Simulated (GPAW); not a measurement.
# Cu/1 ML Cr on Cu(001), 2 substrate layers: cost and accuracy of the smearing

Two starts of Cu/1 ML Cr on Cu(001), 2 substrate layers are run at each rung of the smearing. Which rung is enough?

Program: GPAW 26.7.0. Level of theory: PBE; plane waves with GPAW's PAW setups, scalar-relativistic. Results are calculated unless marked as measured.

### 1. Starting point

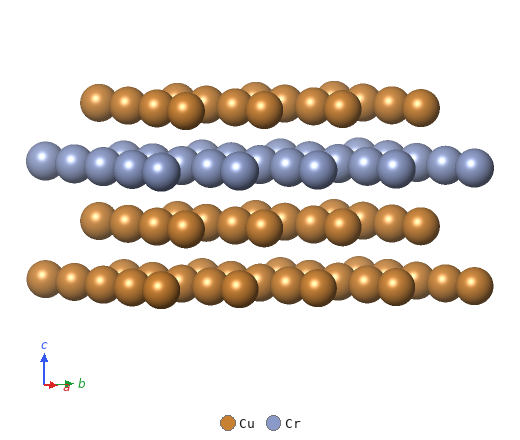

The starting structure, seen from the side, with the c axis up (copper orange, chromium light blue). 4×4×1 cells are drawn. Some periodic images of atoms are drawn too.

The cell holds 4 atoms: 3 Cu and 1 Cr. Cell: a = 2.556 Å, b = 2.556 Å, c = 19.428 Å, α = 90.0°, β = 90.0°, γ = 90.0°. pseudomorphic film on the substrate's lattice, hard-sphere layer spacings, unrelaxed, 14 A of vacuum. Vacuum lies along c.

### 2. Rung 1 (width 0.4 eV), start ferro +

A wide smearing converges easily but acts like a high temperature on the moments; each rung narrows it.

Contents of order1.py:

```python
import json
import numpy as np
from ase import Atoms
from ase.parallel import paropen, parprint
from gpaw import GPAW

atoms = Atoms(['Cu', 'Cu', 'Cr', 'Cu'],
    cell=[[2.556191, 0.0, 0.0],
         [0.0, 2.556191, 0.0],
         [0.0, 0.0, 19.427885]],
    scaled_positions=[[0.0, 0.0, 0.360307],
         [0.5, 0.5, 0.453343],
         [0.0, 0.0, 0.546518],
         [0.5, 0.5, 0.639693]],
    pbc=True,
    magmoms=[0.0, 0.0, 2.5, 0.0])
atoms.calc = GPAW(mode={'name': 'pw', 'ecut': 550},
    xc='PBE',
    kpts={'size': (10, 10, 1), 'gamma': True},
    occupations={'name': 'fermi-dirac', 'width': 0.4},
    convergence={'density': 1e-05, 'energy': 1e-05},
    maxiter=200,
    symmetry={'tolerance': 1e-4},
    txt='order1.txt')
e = atoms.get_potential_energy(force_consistent=True)
res = {'free_energy': e, 'energy_sigma0': atoms.get_potential_energy(), 'fermi_energy': atoms.calc.get_fermi_level()}
res['moments'] = atoms.get_magnetic_moments().tolist()
res['total'] = atoms.get_magnetic_moment()
parprint('site moments (muB):', np.round(res['moments'], 3))
parprint(f"total moment: {res['total']:.3f} muB")
parprint(f'free energy: {e:.6f} eV')
atoms.calc.write('order1.gpw')
with paropen('results.json', 'w') as f:
    json.dump(res, f)
```

Launch:

```
$ OMP_NUM_THREADS=1 mpirun -n 4 gpaw python order1.py > order1.log
```

The log of the run:

```text
site moments (muB): [-0. -0.  0. -0.]
total moment: 0.000 muB
free energy: -19.351721 eV

--- order1.txt ---
Input parameters:
  mode=PW(ecut=550),
  convergence={'density': 1e-05, 'energy': 1e-05},
  kpts=MonkhorstPack(size=(10, 10, 1), gamma=True),
  maxiter=200,
  occupations=Occupations(name='fermi-dirac', width=0.4),
  symmetry=Symmetry(tolerance=0.0001),
  xc=XC(name='PBE')

Diagonalizing LCAO Hamiltonian
Converting LCAO to pw mode
   .-----.
  /|     |
 * |     |
 | |     |
 | |     |
 | |     |
 | |     |
 | |     |
 | |     |
 | |     |
 | | Cu  |
 | |     |
 | |     |
 Cr|     |
 | | Cu  |
 | |     |
 | |     |
 Cu|     |
 | |     |
 | |     |
 | |     |
 | |     |
 | |     |
 | |     |
 | .-----.
 |/     /
 *-----*

Atoms  # Å, Bohr magnetons
|   | symbol |        x |        y |         z |    initial magnetic moments |
|---|--------|----------|----------|-----------|-----------------------------|
| 0 |     Cu | 0.000000 | 0.000000 |  7.000003 | ( 0.0000,  0.0000,  0.0000) |
| 1 |     Cu | 1.278096 | 1.278096 |  8.807496 | ( 0.0000,  0.0000,  0.0000) |
| 2 |     Cr | 0.000000 | 0.000000 | 10.617689 | ( 0.0000,  0.0000,  2.5000) |
| 3 |     Cu | 1.278096 | 1.278096 | 12.427882 | ( 0.0000,  0.0000,  0.0000) |

Unit cell  # Å
| periodic |        x |        y |         z |   lengths |    angles |
|----------|----------|----------|-----------|-----------|-----------|
|      yes | 2.556191 | 0.000000 |  0.000000 |  2.556191 | 90.000000 |
|      yes | 0.000000 | 2.556191 |  0.000000 |  2.556191 | 90.000000 |
|      yes | 0.000000 | 0.000000 | 19.427885 | 19.427885 | 90.000000 |

Number of symmetries: 8

BZ-sampling:
  Number of BZ points: 100
  Number of IBZ points: 21

  Monkhorst-Pack size: [10, 10, 1]
  Monkhorst-Pack shift: [0.05, 0.05, 0.0]

Plane wave coefficients: 3746
Cutoff: 550.0 eV

Spin-components: 2 (collinear spins)
Bands:           29
Projectors:      24
Spin-degeneracy: 1
Datatype:        complex128

Parallelization:
  kpt:    4
  domain: 1
  band:   1

Density:
  Valence electrons: 39.0
  Components: 2
  Grid points: [ 14  14 108]
  Charge: 0.0  # |e|

Potential:
  Grid points: [ 14  14 108]

[... setups left out ...]
Reference energy: -163646.732973  # eV

eigensolver:
  PPCG
  Converge bands: occupied
  niter=2

density mixing:
  MSR1-Mixer
  Pratt-step length: 0.05
  Maximum mixing coefficient: 0.75
  Old densities: 10
  SVD Regularization: 0.005
  Good broyden scale: 1.0
  Trust region scale: 1.0
  Backstep threshold: 4.0
  History deletion threshold: 6.0
  Fourier metric: weight=20.0, sigma=0.015

occupation numbers:
  Fermi-Dirac:
    width: 0.4000  # eV

poisson solver:
  ecut: 4400.0  # eV

xc functional:
  name: PBE with 2 nearest neighbor stencil

convergence criteria:
- Maximum integral of absolute [dens]ity change: 1e-05 electrons / valence electron
- Maximum [total energy] change in last 3 cyles: 1e-05 eV / valence electron
- Maximum integral of absolute [eigenst]ate change: 4e-08 eV^2 / valence electron
maximum number of iterations: 200

SCF iterations
|iter     |      energy | eigst |  dens |  magmom |
|---------|-------------|-------|-------|---------|
|iter:   1|       0s |  -38.586418 | +0.31 |       |  +2.4875|
|iter:   2|       1s |  -50.813229 | +0.52 | -0.40 |  +2.3832|
|iter:   3|       2s |  -21.809486 | +0.11 | -0.43 |  +2.3497|
|iter:   4|       3s |  -19.404840 | -1.21 | -0.83 |  +2.3038|
|iter:   5|       4s |  -18.783601 | -1.84 | -1.02 |  +2.2390|
|iter:   6|       5s |  -18.378026 | -1.61 | -1.13 |  +2.0845|
|iter:   7|       6s |  -18.352524 | -1.98 | -1.28 |  +1.9420|
|iter:   8|       6s |  -18.325279 | -2.81 | -1.41 |  +1.8884|
|iter:   9|       7s |  -18.335968 | -2.70 | -1.52 |  +1.7481|
|iter:  10|       8s |  -18.354807 | -3.24 | -1.72 |  +1.5362|
[... 20 iterations left out ...]
|iter:  31|      27s |  -18.403310 | -5.42 | -3.36 |  +0.0241|
|iter:  32|      28s |  -18.403005 | -5.94 | -3.52 |  +0.0129|
|iter:  33|      28s |  -18.403377c| -5.84 | -3.69 |  +0.0039|
|iter:  34|      29s |  -18.402799 | -6.12 | -3.73 |  +0.0034|
|iter:  35|      30s |  -18.403006 | -6.52 | -3.81 |  +0.0012|
|iter:  36|      31s |  -18.403005c| -7.34 | -4.38 |  +0.0006|
|iter:  37|      32s |  -18.402991c| -7.61c| -4.58 |  +0.0006|
|iter:  38|      33s |  -18.403050c| -7.82c| -4.60 |  +0.0004|
|iter:  39|      34s |  -18.403045c| -8.40c| -4.86 |  +0.0002|
|iter:  40|      34s |  -18.403053c| -8.24c| -5.19c|  +0.0001|

Converged in 40 steps
Energy contributions relative to reference atoms: (reference = -163646.732973)

Energy contributions:
  Kinetic:         -53.996845
  Coulomb:          40.181820
  Zero:              0.314709
  External:          0.000000
  Xc:               -3.954069
  Entropy:          -1.897336
  Spinorbit:         0.000000
  ----------------------------
  Free energy:     -19.351721
  Extrapolated:    -18.403053

dipole moment: (-11.806794, -11.806794, 0.009110)  # |e|*Ang

Total magnetic moment: (0.000000, 0.000000, 0.000070)

Local magnetic moments
|        x |        y |         z |
|----------|----------|-----------|
| 0.000000 | 0.000000 | -0.000000 |  # Cu   0
| 0.000000 | 0.000000 | -0.000005 |  # Cu   1
| 0.000000 | 0.000000 |  0.000051 |  # Cr   2
| 0.000000 | 0.000000 | -0.000002 |  # Cu   3

Fermi level: 0.574
Eigenvalues  # (at kpt = [0.000, 0.000, 0.000])
| band index |      eig [eV] | occ [0-1] |      eig [eV] | occ [0-1] |
|------------|---------------|-----------|---------------|-----------|
|          0 |        -7.864 |     1.000 |        -7.864 |     1.000 |
|        ... |               |           |               |           |
|         12 |        -1.823 |     0.998 |        -1.823 |     0.998 |
|         13 |        -1.751 |     0.997 |        -1.751 |     0.997 |
|         14 |        -1.455 |     0.994 |        -1.455 |     0.994 |
|         15 |        -1.297 |     0.991 |        -1.297 |     0.991 |
|         16 |        -1.297 |     0.991 |        -1.297 |     0.991 |
|         17 |        -1.279 |     0.990 |        -1.279 |     0.990 |
|         18 |        -1.097 |     0.985 |        -1.097 |     0.985 |
|         19 |        -0.663 |     0.957 |        -0.663 |     0.957 |
|         20 |         0.916 |     0.298 |         0.916 |     0.298 |
|         21 |         1.581 |     0.075 |         1.581 |     0.075 |
|         22 |         1.581 |     0.075 |         1.581 |     0.075 |
|         23 |         1.824 |     0.042 |         1.824 |     0.042 |
|         24 |         2.302 |     0.013 |         2.302 |     0.013 |
|         25 |         4.810 |     0.000 |         4.810 |     0.000 |
|         26 |         5.096 |     0.000 |         5.096 |     0.000 |
|         27 |         6.602 |     0.000 |         6.602 |     0.000 |
|         28 |         7.878 |     0.000 |         7.878 |     0.000 |

No gap
No difference between direct/indirect transitions
```

Run time: 39 s. Hardware: 4 MPI ranks of Intel Xeon 6975P-C (Granite Rapids), shared host; peak memory 0.94 GiB.

Spin moment in the augmentation sphere by atom:

| atom | spin moment in the augmentation sphere (μB) |
| --- | --- |
| Cu1 | 0.0000 |
| Cu2 | 0.0000 |
| Cr3 | 0.0001 |
| Cu4 | 0.0000 |

Numbers from this step:

```
final state : non-magnetic
```

After 40 cycles the seed has died away: no moment is left.

### 3. Rung 1 (width 0.4 eV), start antiferro q=(1/2,1/2,0) +-

The second start gives the energy difference between the two end states, the quantity that is followed up the ladder. Its q is in fractions of the reciprocal vectors of the first run's cell.

Contents of order2.py:

```python
import json
import numpy as np
from ase import Atoms
from ase.parallel import paropen, parprint
from gpaw import GPAW

atoms = Atoms(['Cu', 'Cu', 'Cu', 'Cu', 'Cr', 'Cr', 'Cu', 'Cu'],
    cell=[[5.112382, 0.0, 0.0],
         [2.556191, 2.556191, 0.0],
         [0.0, 0.0, 19.427885]],
    scaled_positions=[[0.0, 0.0, 0.360307],
         [0.5, 0.0, 0.360307],
         [0.0, 0.5, 0.453343],
         [0.5, 0.5, 0.453343],
         [0.0, 0.0, 0.546518],
         [0.5, 0.0, 0.546518],
         [0.0, 0.5, 0.639693],
         [0.5, 0.5, 0.639693]],
    pbc=True,
    magmoms=[0.0, 0.0, 0.0, 0.0, 2.5, -2.5, 0.0, 0.0])
atoms.calc = GPAW(mode={'name': 'pw', 'ecut': 550},
    xc='PBE',
    kpts={'size': (5, 10, 1), 'gamma': True},
    occupations={'name': 'fermi-dirac', 'width': 0.4},
    convergence={'density': 1e-05, 'energy': 1e-05},
    maxiter=200,
    symmetry={'tolerance': 1e-4},
    txt='order2.txt')
e = atoms.get_potential_energy(force_consistent=True)
res = {'free_energy': e, 'energy_sigma0': atoms.get_potential_energy(), 'fermi_energy': atoms.calc.get_fermi_level()}
res['moments'] = atoms.get_magnetic_moments().tolist()
res['total'] = atoms.get_magnetic_moment()
parprint('site moments (muB):', np.round(res['moments'], 3))
parprint(f"total moment: {res['total']:.3f} muB")
parprint(f'free energy: {e:.6f} eV')
atoms.calc.write('order2.gpw')
with paropen('results.json', 'w') as f:
    json.dump(res, f)
```

Launch:

```
$ OMP_NUM_THREADS=1 mpirun -n 4 gpaw python order2.py > order2.log
```

The log of the run:

```text
UserWarning: Initial realspace grid (28,20,108) inconsistent with symmetries.
UserWarning: Initial realspace grid (28,20,108) inconsistent with symmetries.
UserWarning: Initial realspace grid (28,20,108) inconsistent with symmetries.
UserWarning: Initial realspace grid (28,20,108) inconsistent with symmetries.
UserWarning: Using symmetrized grid: (28,28,108).

UserWarning: Using symmetrized grid: (28,28,108).

UserWarning: Using symmetrized grid: (28,28,108).

UserWarning: Using symmetrized grid: (28,28,108).

site moments (muB): [-0.007  0.007  0.     0.     1.899 -1.899 -0.    -0.   ]
total moment: -0.000 muB
free energy: -38.830514 eV

--- order2.txt ---
Input parameters:
  mode=PW(ecut=550),
  convergence={'density': 1e-05, 'energy': 1e-05},
  kpts=MonkhorstPack(size=(5, 10, 1), gamma=True),
  maxiter=200,
  occupations=Occupations(name='fermi-dirac', width=0.4),
  symmetry=Symmetry(tolerance=0.0001),
  xc=XC(name='PBE')

Diagonalizing LCAO Hamiltonian
Converting LCAO to pw mode

           Cu    Cu

       Cr    Cr
           Cu    Cu

       Cu    Cu

Atoms  # Å, Bohr magnetons
|   | symbol |        x |        y |         z |    initial magnetic moments |
|---|--------|----------|----------|-----------|-----------------------------|
| 0 |     Cu | 0.000000 | 0.000000 |  7.000003 | ( 0.0000,  0.0000,  0.0000) |
| 1 |     Cu | 2.556191 | 0.000000 |  7.000003 | ( 0.0000,  0.0000,  0.0000) |
| 2 |     Cu | 1.278096 | 1.278096 |  8.807496 | ( 0.0000,  0.0000,  0.0000) |
| 3 |     Cu | 3.834287 | 1.278096 |  8.807496 | ( 0.0000,  0.0000,  0.0000) |
[...]
Energy contributions:
  Kinetic:         -95.015804
  Coulomb:          69.900775
  Zero:              0.598971
  External:          0.000000
  Xc:              -11.112603
  Entropy:          -3.201853
  Spinorbit:         0.000000
  ----------------------------
  Free energy:     -38.830514
  Extrapolated:    -37.229588

dipole moment: (-69.523512, -23.562142, 0.016980)  # |e|*Ang

Total magnetic moment: (0.000000, 0.000000, -0.000000)

Local magnetic moments
|        x |        y |         z |
|----------|----------|-----------|
| 0.000000 | 0.000000 | -0.006599 |  # Cu   0
| 0.000000 | 0.000000 |  0.006599 |  # Cu   1
| 0.000000 | 0.000000 |  0.000000 |  # Cu   2
| 0.000000 | 0.000000 |  0.000000 |  # Cu   3
| 0.000000 | 0.000000 |  1.899230 |  # Cr   4
| 0.000000 | 0.000000 | -1.899230 |  # Cr   5
| 0.000000 | 0.000000 | -0.000000 |  # Cu   6
| 0.000000 | 0.000000 | -0.000000 |  # Cu   7

Fermi level: 0.593
Eigenvalues  # (at kpt = [0.000, 0.000, 0.000])
| band index |      eig [eV] | occ [0-1] |      eig [eV] | occ [0-1] |
|------------|---------------|-----------|---------------|-----------|
|          0 |        -7.891 |     1.000 |        -7.891 |     1.000 |
|        ... |               |           |               |           |
|         30 |        -1.284 |     0.991 |        -1.284 |     0.991 |
|         31 |        -1.082 |     0.985 |        -1.082 |     0.985 |
|         32 |        -1.002 |     0.982 |        -1.002 |     0.982 |
|         33 |        -0.907 |     0.977 |        -0.907 |     0.977 |
[...]
|         43 |         2.523 |     0.008 |         2.523 |     0.008 |
|         44 |         3.449 |     0.001 |         3.449 |     0.001 |
|         45 |         3.449 |     0.001 |         3.449 |     0.001 |
|        ... |               |           |               |           |
|         50 |         5.843 |     0.000 |         5.843 |     0.000 |

No gap
No difference between direct/indirect transitions

[key lines of the parts left out:]
Converged in 28 steps
```

Run time: 2.2 min. Hardware: 4 MPI ranks; peak memory 1.8 GiB; 9 min of CPU time.

Spin moment in the augmentation sphere by atom:

```
atom  spin moment in the augmentation sphere (μB)
 Cu1                                        -0.01
 Cu2                                         0.01
 Cu3                                         0.00
 Cu4                                         0.00
 Cr5                                         1.90
 Cr6                                        -1.90
 Cu7                                         0.00
 Cu8                                         0.00
```

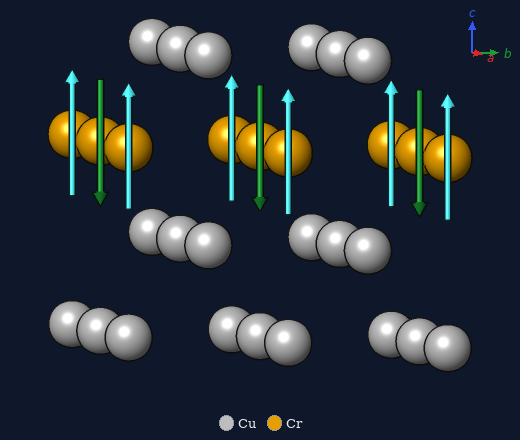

Spin moment in the augmentation sphere as arrows, the longest 1.90 μB. Up and down stand for the sign. Arrows give size and sign along the axis of quantisation, drawn up and down the page. The two directions have two colours. 1×2×1 cells are drawn. Some periodic images of atoms are drawn too.

Numbers from this step:

| Quantity | Value |
| --- | --- |
| magnetization | 0 μB |
| final state | antiferromagnetic |

This start lies -63.5 meV a seeded atom from the first; its largest moment is 1.90 μB.

### 4. Rung 2 (width 0.2 eV), start ferro +

order1.py is the script of step 2 with these lines changed:

```diff
@@ -19,3 +19,3 @@
     kpts={'size': (10, 10, 1), 'gamma': True},
-    occupations={'name': 'fermi-dirac', 'width': 0.4},
+    occupations={'name': 'fermi-dirac', 'width': 0.2},
     convergence={'density': 1e-05, 'energy': 1e-05},
```

Launch:

```
$ OMP_NUM_THREADS=1 mpirun -n 4 gpaw python order1.py > order1.log
```

The log of the run:

```text
site moments (muB): [-0.  0.  0.  0.]
total moment: -0.000 muB
free energy: -18.656365 eV

--- order1.txt ---
Input parameters:
  mode=PW(ecut=550),
  convergence={'density': 1e-05, 'energy': 1e-05},
  kpts=MonkhorstPack(size=(10, 10, 1), gamma=True),
  maxiter=200,
  occupations=Occupations(name='fermi-dirac', width=0.2),
  symmetry=Symmetry(tolerance=0.0001),
  xc=XC(name='PBE')

Diagonalizing LCAO Hamiltonian
[...]
|         14 |        -1.271 |     1.000 |        -1.271 |     1.000 |
|         15 |        -1.251 |     1.000 |        -1.251 |     1.000 |
[...]
|         25 |         4.782 |     0.000 |         4.782 |     0.000 |
|         26 |         5.083 |     0.000 |         5.083 |     0.000 |
|         27 |         6.575 |     0.000 |         6.575 |     0.000 |
|         28 |         7.877 |     0.000 |         7.877 |     0.000 |

No gap
No difference between direct/indirect transitions

[key lines of the parts left out:]
Free energy:     -18.656365
Converged in 33 steps
dipole moment: (-11.808371, -11.808371, 0.008659)  # |e|*Ang
Fermi level: 0.616
```

Run time: 33 s. Hardware: 4 MPI ranks; peak memory 0.93 GiB.

Read from the output:

```yaml
final_state: non-magnetic
```

After 33 cycles the seed has died away: no moment is left.

### 5. Rung 2 (width 0.2 eV), start antiferro q=(1/2,1/2,0) +-

order2.py is the script of step 3 with these lines changed:

```diff
@@ -23,3 +23,3 @@
     kpts={'size': (5, 10, 1), 'gamma': True},
-    occupations={'name': 'fermi-dirac', 'width': 0.4},
+    occupations={'name': 'fermi-dirac', 'width': 0.2},
     convergence={'density': 1e-05, 'energy': 1e-05},
```

Launch:

```
$ OMP_NUM_THREADS=1 mpirun -n 4 gpaw python order2.py > order2.log
```

The log of the run:

```text
UserWarning: Initial realspace grid (28,20,108) inconsistent with symmetries.
UserWarning: Initial realspace grid (28,20,108) inconsistent with symmetries.
UserWarning: Initial realspace grid (28,20,108) inconsistent with symmetries.
UserWarning: Initial realspace grid (28,20,108) inconsistent with symmetries.
UserWarning: Using symmetrized grid: (28,28,108).

UserWarning: Using symmetrized grid: (28,28,108).

[...]
|         34 |        -0.663 |     0.999 |        -0.663 |     0.999 |
[...]
|         44 |         3.556 |     0.000 |         3.556 |     0.000 |
|         45 |         3.556 |     0.000 |         3.556 |     0.000 |
|         46 |         3.787 |     0.000 |         3.787 |     0.000 |
|        ... |               |           |               |           |
|         50 |         5.973 |     0.000 |         5.973 |     0.000 |

No gap
No difference between direct/indirect transitions

[key lines of the parts left out:]
Free energy:     -37.785878
Converged in 26 steps
dipole moment: (-69.387842, -23.510698, 0.029201)  # |e|*Ang
Fermi level: 0.684
```

The job ended after 2.1 min (4 MPI ranks; peak memory 1.9 GiB).

Read from the output:

```yaml
magnetization: 0 μB
final_state: antiferromagnetic
largest_moment: 2.449 μB
```

This start lies -236.6 meV a seeded atom from the first, a change of -173.0 meV since rung 1; its largest moment is 2.45 μB.

### 6. Rung 3 (width 0.1 eV), start ferro +

order1.py is the script of step 4 with these lines changed:

```diff
@@ -19,3 +19,3 @@
     kpts={'size': (10, 10, 1), 'gamma': True},
-    occupations={'name': 'fermi-dirac', 'width': 0.2},
+    occupations={'name': 'fermi-dirac', 'width': 0.1},
     convergence={'density': 1e-05, 'energy': 1e-05},
```

Launch:

```
$ OMP_NUM_THREADS=1 mpirun -n 4 gpaw python order1.py > order1.log
```

The log of the run:

```text
site moments (muB): [-0.  0. -0.  0.]
total moment: -0.000 muB
free energy: -18.497313 eV

--- order1.txt ---
Input parameters:
  mode=PW(ecut=550),
  convergence={'density': 1e-05, 'energy': 1e-05},
  kpts=MonkhorstPack(size=(10, 10, 1), gamma=True),
  maxiter=200,
  occupations=Occupations(name='fermi-dirac', width=0.1),
  symmetry=Symmetry(tolerance=0.0001),
  xc=XC(name='PBE')

Diagonalizing LCAO Hamiltonian
[...]
|         14 |        -1.212 |     1.000 |        -1.212 |     1.000 |
|         15 |        -1.168 |     1.000 |        -1.168 |     1.000 |
[...]
|         25 |         4.768 |     0.000 |         4.768 |     0.000 |
|         26 |         5.077 |     0.000 |         5.077 |     0.000 |
|         27 |         6.562 |     0.000 |         6.562 |     0.000 |
|         28 |         7.874 |     0.000 |         7.874 |     0.000 |

No gap
No difference between direct/indirect transitions

[key lines of the parts left out:]
Free energy:     -18.497313
Converged in 35 steps
dipole moment: (-11.809761, -11.809761, 0.008027)  # |e|*Ang
Fermi level: 0.649
```

Elapsed: 34 s, on 4 MPI ranks; peak memory 0.93 GiB.

This step gave:

```yaml
final_state: non-magnetic
```

After 35 cycles the seed has died away: no moment is left.

[end of part 1 of 2]

[Logs and program files are shortened in this print: banners, set-up blocks, solver, clock and traceback lines can be left out without a mark of their own.]

[Logs are printed without paths, hosts, clocks, repeated set-up lines and the standing remarks that a program may print on its own settings, such as how far it seeks lower states.]

[Hosts, paths, dates, database ids (printed as entryN), source tags and the programs' standing remarks are cut or masked in the printed files.]

[Where a cell is said to come from a database of computed structures, the database is the Materials Project.]
